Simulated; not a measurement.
# SiSb: what a guessed cell relaxes into, part 2 of 3

Where does this trial cell of SiSb go when cell and atoms are let free?

DFT PBE, scalar-relativistic, plane waves, PAW. The steps go on from the part before.

### Step 4. Relaxation on the finer mesh

The end of the coarse run is made exact in the group found at a tolerance of 0.06 Å and reduced to its primitive cell.

input.yaml reads:

```yaml
crystal:
  lattice:
    - [4.045591431, 0.0, 0.0]
    - [-2.0227957155, 3.5035849526, 0.0]
    - [0.0, 0.0, 8.2469569364]
  atoms:
    - { symbol: Si, position: [0.0, 0.0, 0.8588579742] }
    - { symbol: Si, position: [0.0, 0.0, 0.1411420258] }
    - { symbol: Sb, position: [0.3333333333, 0.6666666667, 0.7137169631] }
    - { symbol: Sb, position: [0.6666666667, 0.3333333333, 0.2862830369] }
basis:
  ecutwfc: 420
kpoints:
  mp_grid: { grid: [12, 12, 6] }
hamiltonian:
  xc: pbe
scf:
  occupations: { method: gaussian, width: 0.01 }
output:
  forces: true
  stress: true
  eigenvalues: true
relax:
  adjacent_minimum: "off"
  f_tol: 0.01
  max_steps: 80
  cell: { stress_tol: 0.05 }
```

Command:

```
> dft run input.yaml --threads 1 --pin off --max-ram 2560MiB --backend cpu --events-out ev --progress --plain --runs-dir out
```

The program printed:

```text
Warning: RAYON_NUM_THREADS=1 ignored (pool sized by the plan → 1); use --threads N
Engine: dft, aarch64-unknown-linux-gnu
Pseudopotentials: kind: paw
Pseudopotential: Si, paw, valence charge 4, recommended cutoff 420 eV (normal), Si.paw
Pseudopotential: Sb, paw, valence charge 15, recommended cutoff 420 eV (normal), Sb.paw
Functional definition: PBE
  parameter kappa = 0.804
  parameter beta = 0.06672455060314922
  exchange = pbe_x(kappa = kappa, mu = beta*pi^2/3)
  correlation = pbe_c(beta = beta)
Crystal: 4 atoms, lattice volume = 116.893 Å³
Basis set: ecut = 420 eV, 2295 PW (Γ), exchange–correlation on 60×60×120 points (8 copies of the dense FFT grid, shifted against one another)
Bands: 23, of which v1, the nominal top of the filled ones, is band 19 counted from 1 (18 counted from 0)
Symmetry: 12 space group operations
Space group: P-3m1 (ITA 164), of the structure as read, at distance tolerance 4.9e-5 Å
k-points: 100 of 864
Non-local potential: Si, projectors of the file, l = 0: 2, l = 1: 2, l = 2: 2
Non-local potential: Sb, projectors of the file, l = 0: 2, l = 1: 2, l = 2: 2, l = 3: 2
PAW form: soft (Blöchl's): semilocal exchange-correlation on the pseudo side does not see the compensation charge
PAW one-centre angular grid: Si, 110 points (default); XC on 64 Gauss nodes
PAW one-centre angular grid: Sb, 590 points (default); XC on 64 Gauss nodes
Initial density: superposition of atomic densities (neutral atoms: chi_scale 0, normalization atom), corrected by the library's trained network
Initial wavefunctions: pseudopotential atomic-orbital guess
Functional: x = pbe(κ = 0.804, μ = 0.2195149727645171), c = pbe(β = 0.06672455060314922)
SCF iter   1: F=—  HF=-14240.056950 eV  |F-HF|=—  |Δ(HF+E_count)|=         —  Δρ=2.08e-3  dr2=7.72e-3  ethr=1.77e-3  ⟨swp⟩=7.3  Hψ=12084  notcnv=0
preconditioner: auto → Resta (q_TF=auto, 2.262 Å⁻¹)  ε∞=5.0  [insulator: Δε(μ)=0.133 eV  Ē_g=7.309 eV  σ=0.010 eV  W_gap=1.00  n_scr=22 (ndim 8)  ℏωp=14.6 eV  f_vac=0.013  D(μ)=0.00/eV (n_scr^D=0)  ε∞_Penn≈5.0]
SCF iter   2: F=—  HF=-14240.055232 eV  |F-HF|=—  |Δ(HF+E_count)|=   1.72e-3  Δρ=1.03e-3  dr2=1.16e-3  ethr=2.03e-5  ⟨swp⟩=4.0  Hψ=5671  notcnv=0
SCF iter   3: F=—  HF=-14240.055323 eV  |F-HF|=—  |Δ(HF+E_count)|=   9.12e-5  Δρ=4.31e-4  dr2=2.16e-4  ethr=3.06e-6  ⟨swp⟩=2.5  Hψ=3477  notcnv=0
SCF iter   4: F=—  HF=-14240.055370 eV  |F-HF|=—  |Δ(HF+E_count)|=   4.70e-5  Δρ=6.82e-5  dr2=8.50e-6  ethr=5.67e-7  ⟨swp⟩=2.0  Hψ=3021  notcnv=0
SCF iter   5: F=—  HF=-14240.055391 eV  |F-HF|=—  |Δ(HF+E_count)|=   2.06e-5  Δρ=2.24e-5  dr2=1.06e-6  ethr=2.24e-8  ⟨swp⟩=2.1  Hψ=3362  notcnv=0
SCF iter   6: F=—  HF=-14240.055392 eV  |F-HF|=—  |Δ(HF+E_count)|=   1.05e-6  Δρ=8.26e-6  dr2=2.12e-7  ethr=2.80e-9  ⟨swp⟩=2.0  Hψ=3813  notcnv=0
SCF iter   7: F=-14240.055392 eV  HF=-14240.055392 eV  |F-HF|=1.27e-8  |Δ(HF+E_count)|=   1.19e-7  Δρ=2.47e-6  dr2=7.74e-9  ethr=2.63e-10  ⟨swp⟩=5.5  Hψ=8727  notcnv=0
SCF 1 converged in 7 iterations: F = -14240.055392 eV  dr2 = 7.74e-9
relax step   1: F+E_penalty+E_count = -14240.05539171 eV  Δ(F+E_penalty+E_count) = +0.000e0 eV  max|allowed force component| = 1.092e-2 eV/Å  Δτ_max = 0.0000 Å  P = +0.299 GPa  Ω = 116.893 Å³  (7 SCF iters, dr2 threshold 1.00e-7 eV, accepted)
Crystal: 4 atoms, lattice volume = 119.018 Å³
Basis set: ecut = 420 eV, 2367 PW (Γ), exchange–correlation on 60×60×120 points (8 copies of the dense FFT grid, shifted against one another)
Initial density: handed on by an earlier stage of this run
Initial wavefunctions: those handed on with the density
iter 1 solved again at ethr=5.84e-6 eV; its pass at ethr=3.10e-3 eV (dr2=2.22e-3 eV) is discarded
SCF iter   1: F=—  HF=-14240.059199 eV  |F-HF|=—  |Δ(HF+E_count)|=         —  Δρ=1.62e-3  dr2=2.22e-3  ethr=5.84e-6  ⟨swp⟩=2.9  Hψ=16050  notcnv=0
preconditioner: auto → Resta (q_TF=auto, 2.256 Å⁻¹)  ε∞=4.9  [insulator: Δε(μ)=0.270 eV  Ē_g=7.289 eV  σ=0.010 eV  W_gap=1.00  n_scr=24 (ndim 8)  ℏωp=14.4 eV  f_vac=0.021  D(μ)=0.00/eV (n_scr^D=0)  ε∞_Penn≈4.9]
SCF iter   2: F=—  HF=-14240.059004 eV  |F-HF|=—  |Δ(HF+E_count)|=   1.95e-4  Δρ=9.47e-4  dr2=7.00e-4  ethr=5.84e-6  ⟨swp⟩=2.0  Hψ=2757  notcnv=0
SCF iter   3: F=—  HF=-14240.059054 eV  |F-HF|=—  |Δ(HF+E_count)|=   4.92e-5  Δρ=1.11e-4  dr2=2.36e-5  ethr=1.84e-6  ⟨swp⟩=2.0  Hψ=3450  notcnv=0
SCF iter   4: F=—  HF=-14240.059088 eV  |F-HF|=—  |Δ(HF+E_count)|=   3.50e-5  Δρ=5.58e-5  dr2=5.32e-6  ethr=6.21e-8  ⟨swp⟩=2.2  Hψ=3916  notcnv=0
SCF iter   5: F=—  HF=-14240.059095 eV  |F-HF|=—  |Δ(HF+E_count)|=   6.37e-6  Δρ=2.37e-5  dr2=1.08e-6  ethr=1.40e-8  ⟨swp⟩=2.1  Hψ=3823  notcnv=0
SCF iter   6: F=-14240.059095 eV  HF=-14240.059095 eV  |F-HF|=8.41e-8  |Δ(HF+E_count)|=   2.14e-7  Δρ=7.23e-6  dr2=1.30e-7  ethr=1.05e-9  ⟨swp⟩=6.4  Hψ=9969  notcnv=0
SCF 2 converged in 6 iterations: F = -14240.059095 eV  dr2 = 1.30e-7
relax step   2: F+E_penalty+E_count = -14240.05909514 eV  Δ(F+E_penalty+E_count) = -3.703e-3 eV  max|allowed force component| = 1.463e-2 eV/Å  Δτ_max = 0.0344 Å  P = +0.003 GPa  Ω = 119.018 Å³  energy of the carried Pulay correction = -3.264e-4 eV  (6 SCF iters, dr2 threshold 4.00e-7 eV, accepted)
Crystal: 4 atoms, lattice volume = 122.120 Å³
Basis set: ecut = 420 eV, 2381 PW (Γ), exchange–correlation on 60×60×120 points (8 copies of the dense FFT grid, shifted against one another)
iter 1 solved again at ethr=1.70e-5 eV; its pass at ethr=3.10e-3 eV (dr2=6.45e-3 eV) is discarded
SCF iter   1: F=—  HF=-14240.062744 eV  |F-HF|=—  |Δ(HF+E_count)|=         —  Δρ=3.00e-3  dr2=6.55e-3  ethr=1.70e-5  ⟨swp⟩=2.5  Hψ=15995  notcnv=0
preconditioner: auto → Resta (q_TF=auto, 2.246 Å⁻¹)  ε∞=4.8  [insulator: Δε(μ)=0.525 eV  Ē_g=7.279 eV  σ=0.010 eV  W_gap=1.00  n_scr=24 (ndim 8)  ℏωp=14.3 eV  f_vac=0.037  D(μ)=0.00/eV (n_scr^D=0)  ε∞_Penn≈4.8]
SCF iter   2: F=—  HF=-14240.062773 eV  |F-HF|=—  |Δ(HF+E_count)|=   2.91e-5  Δρ=1.75e-3  dr2=2.30e-3  ethr=1.70e-5  ⟨swp⟩=2.0  Hψ=2661  notcnv=0
SCF iter   3: F=—  HF=-14240.063167 eV  |F-HF|=—  |Δ(HF+E_count)|=   3.94e-4  Δρ=1.62e-4  dr2=5.34e-5  ethr=6.04e-6  ⟨swp⟩=2.2  Hψ=3564  notcnv=0
SCF iter   4: F=—  HF=-14240.063246 eV  |F-HF|=—  |Δ(HF+E_count)|=   7.90e-5  Δρ=8.15e-5  dr2=1.20e-5  ethr=1.40e-7  ⟨swp⟩=2.4  Hψ=3805  notcnv=0
SCF iter   5: F=—  HF=-14240.063260 eV  |F-HF|=—  |Δ(HF+E_count)|=   1.42e-5  Δρ=3.71e-5  dr2=2.32e-6  ethr=3.15e-8  ⟨swp⟩=2.3  Hψ=3443  notcnv=0
SCF iter   6: F=-14240.063264 eV  HF=-14240.063264 eV  |F-HF|=4.27e-7  |Δ(HF+E_count)|=   3.65e-6  Δρ=1.29e-5  dr2=3.36e-7  ethr=1.05e-9  ⟨swp⟩=4.3  Hψ=10021  notcnv=0
SCF 3 converged in 6 iterations: F = -14240.063264 eV  dr2 = 3.36e-7
relax step   3: F+E_penalty+E_count = -14240.06326423 eV  Δ(F+E_penalty+E_count) = -4.169e-3 eV  max|allowed force component| = 1.039e-1 eV/Å  Δτ_max = 0.0562 Å  P = -0.175 GPa  Ω = 122.120 Å³  energy of the carried Pulay correction = -7.924e-4 eV  (6 SCF iters, dr2 threshold 4.00e-7 eV, accepted)
[... 11 lines left out ...]
relax step   4: F+E_penalty+E_count = -14240.06447726 eV  Δ(F+E_penalty+E_count) = -1.213e-3 eV  max|allowed force component| = 3.527e-2 eV/Å  Δτ_max = 0.0483 Å  P = +0.143 GPa  Ω = 123.764 Å³  energy of the carried Pulay correction = -1.035e-3 eV  (6 SCF iters, dr2 threshold 4.00e-7 eV, accepted)
[... 9 lines left out ...]
relax step   5: F+E_penalty+E_count = -14240.06470093 eV  Δ(F+E_penalty+E_count) = -2.237e-4 eV  max|allowed force component| = 1.508e-3 eV/Å  Δτ_max = 0.0093 Å  P = +0.019 GPa  Ω = 123.597 Å³  energy of the carried Pulay correction = -1.010e-3 eV  (5 SCF iters, dr2 threshold 8.74e-8 eV, accepted)
[... 12 lines left out ...]
relax step   6: F+E_penalty+E_count = -14240.06616417 eV  Δ(F+E_penalty+E_count) = -1.463e-3 eV  max|allowed force component| = 1.217e-3 eV/Å  Δτ_max = 0.0000 Å  P = +0.029 GPa  Ω = 123.597 Å³  stress off target by 5.09e-2 GPa  SCF on the basis re-selected at this cell (its energy is not comparable with the rows above)  (7 SCF iters)
[... 11 lines left out ...]
relax step   7: F+E_penalty+E_count = -14240.06618758 eV  Δ(F+E_penalty+E_count) = -2.341e-5 eV  max|allowed force component| = 4.098e-3 eV/Å  Δτ_max = 0.0101 Å  P = +0.023 GPa  Ω = 124.139 Å³  energy of the carried Pulay correction = -8.145e-5 eV  (6 SCF iters, dr2 threshold 6.49e-9 eV, accepted)
[... 12 lines left out ...]
relax step   8: F+E_penalty+E_count = -14240.06614524 eV  Δ(F+E_penalty+E_count) = +4.233e-5 eV  max|allowed force component| = 8.810e-4 eV/Å  Δτ_max = 0.0091 Å  P = +0.006 GPa  Ω = 124.665 Å³  energy of the carried Pulay correction = -1.613e-4 eV  (8 SCF iters, accepted)
iter 1 solved again at ethr=3.45e-7 eV; its pass at ethr=3.10e-3 eV (dr2=1.31e-4 eV) is discarded
SCF iter   1: F=—  HF=-14240.066285 eV  |F-HF|=—  |Δ(HF+E_count)|=         —  Δρ=8.99e-6  dr2=1.45e-8  ethr=3.45e-7  ⟨swp⟩=3.2  Hψ=18013  notcnv=0
eigensolver tolerance schedule: the retry pair's looser diagonalisation over-reported the residual by 9018.69 of it (diagonalisation noise at an unbounded share of the residual, at the tolerance the schedule requests for it); recorded, not acted on — ethr = c·dr2/N_el stays at c = 1.0e-1
preconditioner: auto → Resta (q_TF=auto, 2.238 Å⁻¹)  ε∞=4.7  [insulator: Δε(μ)=0.685 eV  Ē_g=7.296 eV  σ=0.010 eV  W_gap=1.00  n_scr=24 (ndim 8)  ℏωp=14.1 eV  f_vac=0.061  D(μ)=0.00/eV (n_scr^D=0)  ε∞_Penn≈4.7]
SCF iter   2: F=—  HF=-14240.066309 eV  |F-HF|=—  |Δ(HF+E_count)|=   2.42e-5  Δρ=4.27e-6  dr2=4.79e-9  ethr=3.83e-11  ⟨swp⟩=4.1  Hψ=5876  notcnv=0
SCF iter   3: F=—  HF=-14240.066309 eV  |F-HF|=—  |Δ(HF+E_count)|=   4.21e-8  Δρ=2.10e-6  dr2=6.26e-10  ethr=1.26e-11  ⟨swp⟩=2.0  Hψ=2807  notcnv=0
SCF iter   4: F=-14240.066309 eV  HF=-14240.066309 eV  |F-HF|=4.37e-11  |Δ(HF+E_count)|=   1.31e-8  Δρ=1.84e-7  dr2=1.52e-11  ethr=1.00e-12  ⟨swp⟩=4.0  Hψ=9982  notcnv=0
SCF 9 converged in 4 iterations: F = -14240.066309 eV  dr2 = 1.52e-11
relax step   9: F+E_penalty+E_count = -14240.06630925 eV  Δ(F+E_penalty+E_count) = -1.640e-4 eV  max|allowed force component| = 8.603e-4 eV/Å  Δτ_max = 0.0000 Å  P = +0.006 GPa  Ω = 124.665 Å³  stress off target by 6.40e-3 GPa  SCF on the basis re-selected at this cell (its energy is not comparable with the rows above)  (4 SCF iters)
basis re-selected at this cell: Δ(F+E_penalty+E_count) = -1.640e-4 eV, ΔP = -0.000 GPa vs the last step (what re-selecting the basis moved, of the pressure what is left beyond the Pulay correction that the steps carried, after the strain that the cell walked since its last selection, with what the two solves' SCF thresholds leave and, on support functions, any second-order correction that the steps lacked; it is no measure of the basis error at this ecutwfc). This SCF's stress stands 6.40e-3 GPa from its target on what of the cell is left free (relax.cell.stress_tol is 5.00e-2 GPa) and its largest allowed force component is 8.60e-4 eV/Å (relax.f_tol is 1.00e-2 eV/Å): within both
SCF converged after 4 iterations
Free energy (F): -14240.066309 eV
Harris-Foulkes:  -14240.066309 eV  (|F-HF|=4.37e-11)
Internal energy: -14240.066309 eV  (E = F + TS)
E sigma→0 (E₀):  -14240.066309 eV
Fermi energy:    6.196466 eV
--- Per-component energies (eV) ---
  E_band       = -439.549746
  E_kinetic    = 492.307930
  E_local      = -4055.820692  (includes V_loc(G=0)·N_el)
  E_nonlocal   = 776.682164
  E_hartree    = 1813.341202
  E_xc         = -385.575699
  E_vxc        = -283.663267  (∫ρ·V_xc dr)
  E_paw        = -10177.092332  (= ΣΔE_a)
  E_vpaw       = -995.738454  (= ΣTr[D̂ρ^β])
  E_aug_tail   = 0.000009  (compensation charges beyond the density's cutoff)
  E_ewald      = -2703.908893
  E_smearing   = -0.000000  (= −TS)
  E_closure    = -0.000000  (closes the sum)
  Σ components = -14240.066309   (vs F -14240.066309, Δ=0.00e0)
--- Forces (eV/Å), atoms counted from 1 ---
  atom   1  Si     0.00000000     0.00000000    -0.00086028
  atom   2  Si    -0.00000000    -0.00000000     0.00086028
  atom   3  Sb     0.00000000    -0.00000000    -0.00012675
  atom   4  Sb     0.00000000     0.00000000     0.00012675
  max |Σ_I F_I| component: 0.00e0 eV/Å
--- Stress (GPa, compression-positive) ---
        0.005666       0.000000       0.000000
        0.000000       0.005666       0.000000
        0.000000       0.000000       0.006402
  P = ⅓ Tr σ = 0.0059 GPa (0.059 kbar)
--- Band table (eV; the first three rows and the last of 100) ---
  k-point 0: bands = ["-22.8222", "-22.8222", "-22.8222", "-22.8222", "-22.7475", "-22.7475", "-22.7472", "-22.7472", "-22.7279", "-22.7273", "-5.9288", "-5.2106", "-1.0476", "2.7761", "4.5879", "4.8867", "4.8867", "5.4658", "5.4658", "7.1131", "7.6090", "8.2272", "8.2272"]
  k-point 1: bands = ["-22.8222", "-22.8222", "-22.8222", "-22.8222", "-22.7475", "-22.7475", "-22.7472", "-22.7472", "-22.7278", "-22.7274", "-5.9190", "-5.2281", "-0.9959", "2.5294", "4.8852", "4.8852", "4.9160", "5.4694", "5.4694", "7.1155", "7.5485", "8.2081", "8.2081"]
  k-point 2: bands = ["-22.8222", "-22.8222", "-22.8222", "-22.8222", "-22.7475", "-22.7475", "-22.7473", "-22.7473", "-22.7278", "-22.7274", "-5.8979", "-5.2643", "-0.8847", "2.1433", "4.8824", "4.8824", "5.4767", "5.4767", "5.5200", "7.1232", "7.3667", "8.1719", "8.1719"]
  k-point 99: bands = ["-22.8182", "-22.8182", "-22.8146", "-22.8146", "-22.7507", "-22.7504", "-22.7503", "-22.7503", "-22.7204", "-22.7204", "-3.0733", "-3.0733", "-2.9124", "-1.0388", "1.7029", "1.7029", "2.5816", "4.4086", "4.4086", "7.3462", "7.6674", "7.6674", "11.1609"]
--- Relaxed structure (7 steps of the walk, 7 accepted, 2 SCFs on fresh bases) ---
  F+E_penalty+E_count = -14240.06630925 eV   max|allowed force component| = 8.603e-4 eV/Å   (the final SCF, on the basis selected at the relaxed cell)
  cell:  # Å, volume = 124.6650 Å³
    - [4.0322394748810675, 1.6997632293126435e-33, 2.103891896414245e-17]
    - [-2.0161197374405337, 3.4920218193894295, -1.051945948207123e-17]
    - [4.288793409923631e-17, -8.662438109024435e-34, 8.853625213118738]
  atoms:
    - { symbol: Si, position: [1.4077933518017496e-18, -5.801653419696478e-33, 0.8681885454408208] }
    - { symbol: Si, position: [-1.4077933518017516e-18, 5.256531621872648e-33, 0.1318114545591792] }
    - { symbol: Sb, position: [0.3333333333333333, 0.6666666666666667, 0.7317575116806694] }
    - { symbol: Sb, position: [0.6666666666666667, 0.3333333333333333, 0.2682424883193308] }
```

Run time: 2.8 min. Hardware: 1 thread of Arm Neoverse V1, shared host; peak memory 0.52 GiB.

Step by step:

| step | E - E(step 1) (eV/cell) | largest force component (eV/Å) | pressure (GPa) | volume (Å³) |
| --- | --- | --- | --- | --- |
| 1 | 0.0000 | 0.0109 | 0.30 | 116.89 |
| 2 | -0.0037 | 0.0146 | 0.00 | 119.02 |
| 3 | -0.0079 | 0.1039 | -0.17 | 122.12 |
| 4 | -0.0091 | 0.0353 | 0.14 | 123.76 |
| 5 | -0.0093 | 0.0015 | 0.02 | 123.60 |
| 6 | -0.0108 | 0.0012 | 0.03 | 123.60 |
| 7 | -0.0108 | 0.0041 | 0.02 | 124.14 |
| 8 | -0.0108 | 0.0009 | 0.01 | 124.66 |
| 9 | -0.0109 | 0.0009 | 0.01 | 124.66 |

Step 1 is the start. Steps 6, 9 each repeat the geometry before them on a plane-wave basis chosen anew, so the energy can jump there without any move.

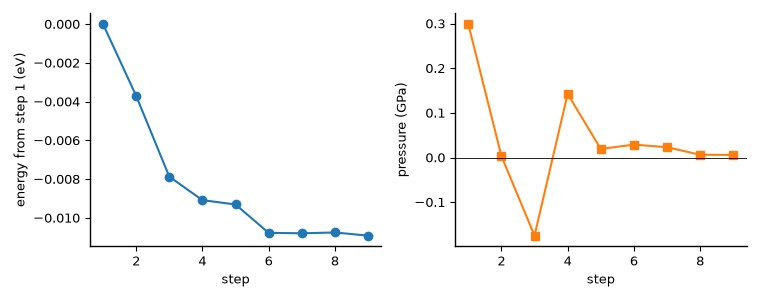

Energy and pressure along the relaxation.

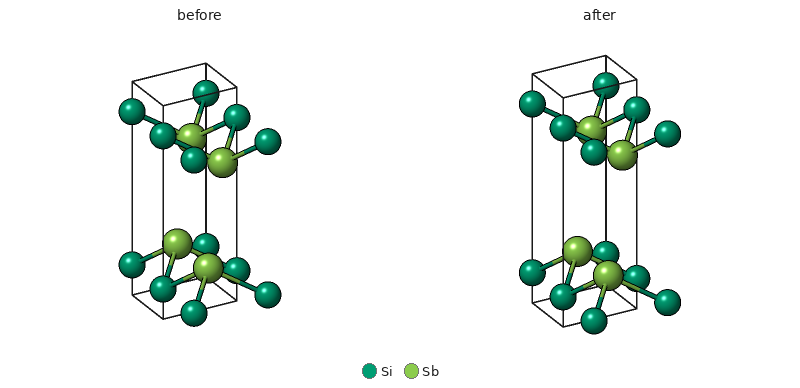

Before and after, at one scale.

|  | before | after | change |
| --- | --- | --- | --- |
| a (Å) | 4.046 | 4.032 | -0.3 % |
| b (Å) | 4.046 | 4.032 | -0.3 % |
| c (Å) | 8.247 | 8.854 | +7.4 % |
| volume (Å³/atom) | 29.22 | 31.17 | +6.6 % |
| shortest distance (Å) | 2.328 | 2.334 | +0.3 % |
| space group (0.01 Å) | P-3m1 | P-3m1 | same |

The run keeps the 12 symmetry operations of the start, so it could not have lowered the symmetry.

### Step 5. Second relaxation, mesh chosen anew

input.yaml reads:

```yaml
crystal:
  lattice:
    - [4.0322394749, 0.0, 0.0]
    - [-2.0161197374, 3.4920218194, 0.0]
    - [0.0, 0.0, 8.8536252131]
  atoms:
    - { symbol: Si, position: [0.0, 0.0, 0.8681885454] }
    - { symbol: Si, position: [0.0, 0.0, 0.1318114546] }
    - { symbol: Sb, position: [0.3333333333, 0.6666666667, 0.7317575117] }
    - { symbol: Sb, position: [0.6666666667, 0.3333333333, 0.2682424883] }
basis:
  ecutwfc: 420
kpoints:
  mp_grid: { grid: [12, 12, 4] }
hamiltonian:
  xc: pbe
scf:
  occupations: { method: gaussian, width: 0.02 }
output:
  forces: true
  stress: true
  eigenvalues: true
  write_density: true
  write_potential: true
  elf: true
  volumetric_format: npy
relax:
  adjacent_minimum: "off"
  f_tol: 0.01
  max_steps: 80
  cell: { stress_tol: 0.05 }
```

Command:

```
> dft run input.yaml --threads 1 --pin off --max-ram 2560MiB --backend cpu --events-out ev --progress --plain --runs-dir out
```

The program printed (excerpt; [...] marks lines left out):

```text
Warning: RAYON_NUM_THREADS=1 ignored (pool sized by the plan → 1); use --threads N
[...]
Pseudopotentials: kind: paw
Pseudopotential: Si, paw, valence charge 4, recommended cutoff 420 eV (normal), Si.paw
Pseudopotential: Sb, paw, valence charge 15, recommended cutoff 420 eV (normal), Sb.paw
Functional definition: PBE
[...]
Crystal: 4 atoms, lattice volume = 124.665 Å³
[...]
  cell:  # Å, volume = 124.6650 Å³
    - [4.032239474896636, -2.8867398691643166e-11, 0.0]
    - [-2.016119737423318, 3.4920218194173462, 0.0]
    - [0.0, 0.0, 8.8536252131]
  atoms:
    - { symbol: Si, position: [0.0, 0.0, 0.8681885454] }
    - { symbol: Si, position: [0.0, 0.0, 0.1318114546] }
    - { symbol: Sb, position: [0.33333333333333337, 0.6666666666666669, 0.7317575117] }
    - { symbol: Sb, position: [0.6666666666666669, 0.3333333333333334, 0.2682424883] }
```

Wall time 32 s (1 thread of Arm Neoverse V1, shared host); peak memory 0.46 GiB.

Relaxation path:

| step | energy from step 1 (eV/cell) | largest force component (eV/Å) | pressure (GPa) | volume (Å³) |
| --- | --- | --- | --- | --- |
| 1 | 0.0000 | 0.0007 | 0.01 | 124.66 |
| 2 | 0.0000 | 0.0007 | 0.01 | 124.66 |

Step 1 is the start. Step 2 repeats the geometry before it on a plane-wave basis chosen anew for that cell, so its energy need not be comparable with the rows above.

|  | before | after | change |
| --- | --- | --- | --- |
| a (Å) | 4.032 | 4.032 | 0.0 % |
| b (Å) | 4.032 | 4.032 | 0.0 % |
| c (Å) | 8.854 | 8.854 | 0.0 % |
| volume (Å³/atom) | 31.17 | 31.17 | 0.0 % |
| shortest distance (Å) | 2.334 | 2.334 | 0.0 % |
| space group (0.01 Å) | P-3m1 | P-3m1 | same |

The run keeps the 12 symmetry operations of the start, so it could not have lowered the symmetry.

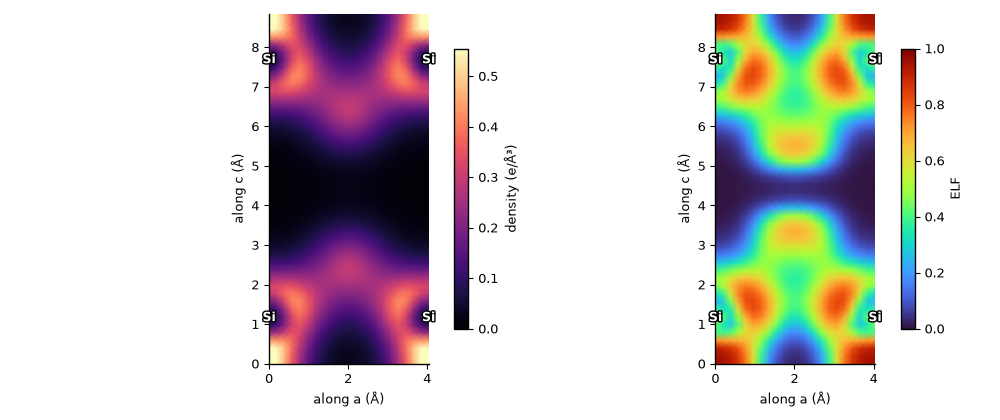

Density (left) and ELF (right) in a lattice plane of the grid's cell (edges 4.03 and 8.85 Å, at 0.000 of the third edge), which holds Si. Only atoms in the plane are labelled. Both are smooth fields of the valence electrons: close to the nuclei they are not physical.

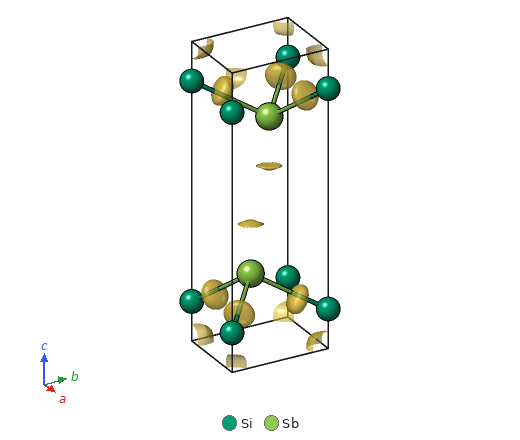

Surface of ELF = 0.84, drawn in one cell.

The highest ELF values outside the cores: 0.95 on the Si–Si line, 1.2 Å from Si; 0.90 on the Si–Sb line, 0.9 Å from Si; 0.84 beside Sb, off the lines to its neighbours, 1.6 Å from Sb.

(Part 2 of 3 ends here.)
